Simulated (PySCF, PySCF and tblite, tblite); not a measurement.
# C5H7NOSe: a path driven as rotation about a bond, and NMR exchange, part 2 of 2

PySCF and tblite. Atoms count from 0.

### 9 Barriers, rates and exchange

The job: settings as JSON, then the geometry in Å.

```
{"job": {"smiles": "CNc1cc(O)c[se]1", "charge": 0, "mult": 1, "motion": "rotation", "what": "aryl ether", "atoms": [4, 5], "drives": [{"terms": [["t", [3, 4, 5, 13], 0.5], ["t", [6, 4, 5, 13], 0.5]], "by": 180, "n": 12}], "study": "path", "level": {"kind": "nmr", "xc": "PBE0", "basis": "pcSseg-1"}, "fields": [200, 360, 500], "first": 3, "seed": 533, "kind": "path"}, "charge": 0, "multiplicity": 1}
C     -2.621787    -0.457200    -0.398171
N     -1.580561    -0.005612     0.489023
C     -0.274213    -0.061939     0.071275
C      0.792492     0.558956     0.653555
C      2.052985     0.255109     0.066773
O      3.225180     0.780338     0.522071
C      2.015311    -0.592653    -0.993992
Se     0.276327    -1.139704    -1.371802
H     -3.578755    -0.407673     0.116926
H     -2.420186    -1.497728    -0.667696
H     -2.677043     0.131937    -1.323829
H     -1.804821     0.819481     1.028525
H      0.694135     1.224590     1.497057
H      3.042399     1.346895     1.279800
H      2.854123    -0.946808    -1.559276
```

Standard output:

```text
stationary points (kcal/mol above the start)
  n  kind          group   xTB      DFT    lowest mode
  0  minimum      C1       0.00     0.00      72.3
  1  saddle       C1       4.03     2.11    -377.7
  2  minimum      C1      -0.74    -1.06      69.7

GFN2-xTB energies: T/K, barrier G, reaction G (kcal/mol), k forward, k back (1/s)
 150.00     3.47    -0.63   2.72e+07   3.24e+06
 200.00     3.50    -0.63   6.23e+08   1.29e+08
 250.00     3.54    -0.61   4.16e+09   1.21e+09
 298.15     3.60    -0.60   1.43e+10   5.18e+09
 350.00     3.67    -0.59   3.71e+10    1.6e+10
 400.00     3.75    -0.57    7.4e+10   3.61e+10
 500.00     3.95    -0.54   1.95e+11   1.14e+11

PBE0/pcSseg-1 + D3(BJ) energies: T/K, barrier G, reaction G (kcal/mol), k forward, k back (1/s)
 150.00     1.55    -0.95   1.73e+10   7.14e+08
 200.00     1.58    -0.94   7.89e+10   7.38e+09
 250.00     1.62    -0.93      2e+11   3.08e+10
 298.15     1.67    -0.92   3.68e+11   7.82e+10
 350.00     1.75    -0.90   5.91e+11   1.62e+11
 400.00     1.83    -0.89   8.33e+11   2.73e+11
 500.00     2.03    -0.85   1.36e+12   5.74e+11
```

Barriers by level (kcal/mol; entropies in cal/(mol K)). Zero-point and thermal terms come from xTB in every row. ΔG‡ leaves symmetry out; the rate counts one path; effective ΔG‡, where given, is the barrier that would give that rate by Eyring's equation alone:

```csv
level,ΔE‡,with zero-point,ΔH‡,ΔS‡,ΔG‡ (298 K),ΔE of reaction,k at 298 K (1/s),effective ΔG‡
GFN2-xTB,4.03,3.46,3.21,-1.3,3.60,-0.74,1.4e+10,3.60
PBE0/pcSseg-1 + D3(BJ),2.11,1.53,1.29,-1.3,1.67,-1.06,3.7e+11,1.67
```

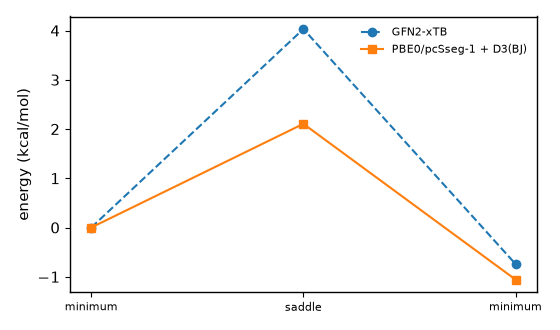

The xTB stationary points, at both levels.

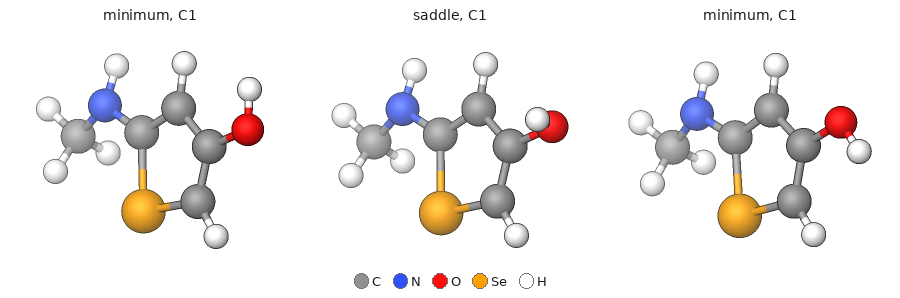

The stationary points in order.

Sites that the driver pairs across this motion, and where their lines would merge (no couplings; faster rotations or exchange between molecules can average them sooner):

```csv
nucleus,sites: shielding (ppm),proton frequency (MHz),spread (Hz),coalescence (K),lines at 298 K
⁷⁷Se,Se7: 1341; Se7 (end): 1360,500,1825,below 40,–
¹³C,C6: 94.9; C6 (end): 98.2,500,409,below 40,–
¹⁷O,O5: 220.7; O5 (end): 215.8,500,331,below 40,–
¹³C,C4: 28.1; C4 (end): 25.6,500,311,below 40,–
¹H,H14: 26.11; H14 (end): 26.52,500,206,below 40,–
¹H,H12: 26.23; H12 (end): 25.90,500,165,below 40,–
¹H,H13: 27.74; H13 (end): 27.44,500,150,below 40,–
¹³C,C3: 88.8; C3 (end): 88.2,500,76,below 40,–
```

Rows that set an atom against itself at the end compare its shielding in the two forms.

Lines of quadrupolar nuclei are broad, so their coalescence could hardly be seen.

### 10 Nudged elastic band, band settings drawn wide

The job: settings as JSON, then the geometry in Å.

```
{"job": {"images": 13, "spring": 3.0, "start": "idpp", "climb": true, "fmax": 0.03, "method": "GFN2-xTB", "steps": 200, "xc": "GFN2-xTB", "basis": "xTB", "kind": "neb"}, "charge": 0, "multiplicity": 1}
C     -2.621787    -0.457200    -0.398171
N     -1.580561    -0.005612     0.489023
C     -0.274213    -0.061939     0.071275
C      0.792492     0.558956     0.653555
C      2.052985     0.255109     0.066773
O      3.225180     0.780338     0.522071
C      2.015311    -0.592653    -0.993992
Se     0.276327    -1.139704    -1.371802
H     -3.578755    -0.407673     0.116926
H     -2.420186    -1.497728    -0.667696
H     -2.677043     0.131937    -1.323829
H     -1.804821     0.819481     1.028525
H      0.694135     1.224590     1.497057
H      3.042399     1.346895     1.279800
H      2.854123    -0.946808    -1.559276
```

Standard output:

```text
image   E - E0 / eV
  0       0.0000
  1       0.0108
  2       0.0407
  3       0.0828
  4       0.1275
  5       0.1631
  6       0.1772
  7       0.1605
  8       0.1151
  9       0.0572
 10       0.0070
 11      -0.0234
 12      -0.0321
```

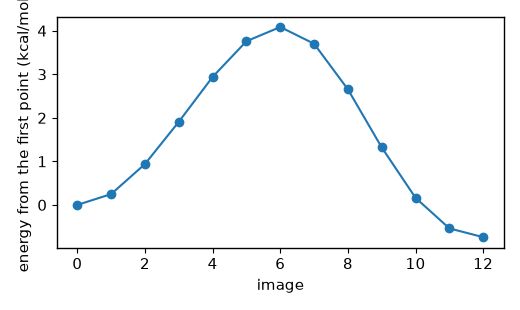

Energy along the band.

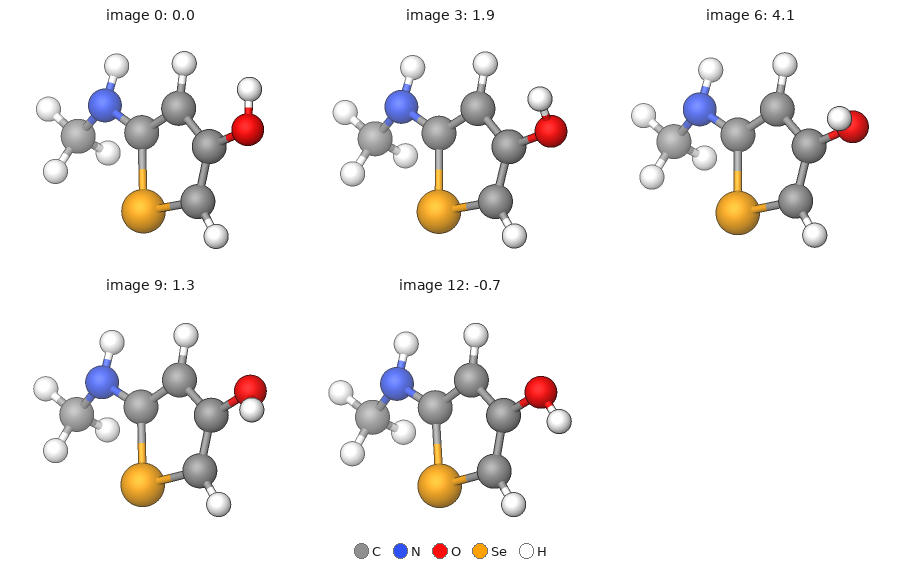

Images along the band, with energies in kcal/mol.

### 11 Outcome

This closing draws on all 2 parts.

| quantity | value |
| --- | --- |
| barrier (PBE0/pcSseg-1 + D3(BJ)) | ΔE‡ 2.1, ΔG‡(298 K) 1.7 kcal/mol |
| barrier (GFN2-xTB) | ΔE‡ 4.0 kcal/mol |
| rate at 298 K | 3.7e+11 s⁻¹ |
| end of the path | -1.1 kcal/mol from the start |

What this shows: DFT puts the top 2.1 kcal/mol above the start (xTB: 4.0); the rate from the DFT barrier is 3.7e+11 s⁻¹ at 298 K. An error of 1.4 kcal/mol changes that rate tenfold.
